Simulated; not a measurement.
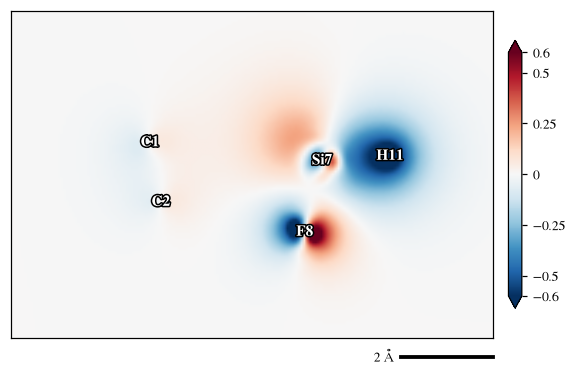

Figure. C2H4···FH3Si (SMILES C=C.[SiH3]F). The HOMO−1 on the plane of atoms F8, Si7 and H11 (values in Å⁻³ᐟ²; the overall sign is arbitrary).

Geometry: PBE0-D4/def2-TZVP.

All numbers below come from RKS PBE0-D4/def2-TZVPPD.

```xyz
11

C     0.8567    0.2700   -1.6256
C    -0.4517    0.0711   -1.6446
H     1.2802    1.2650   -1.5397
H     1.5591   -0.5536   -1.6964
H    -0.8767   -0.9232   -1.7278
H    -1.1554    0.8927   -1.5704
Si   -0.2027   -0.2021    1.9688
F    -1.6623   -0.2515    1.3122
H     0.4197    1.1055    1.6609
H     0.6061   -1.3182    1.4282
H    -0.3731   -0.3560    3.4345
```

Question: What is the character of this orbital?

Answer: Its weight (Hirshfeld) is mainly on Si7 (about 35 %), H11 (about 35 %), F8 (about 15 %), H9 (about 10 %) and H10 (about 10 %). Its energy is −9.62 eV.

The PBE0-D4/def2-TZVPPD run behind this (11 atoms in its input) took 3 s (wall time) on 4 threads of Arm Neoverse V1. The host was shared, so the time is rough. The program was a development build.
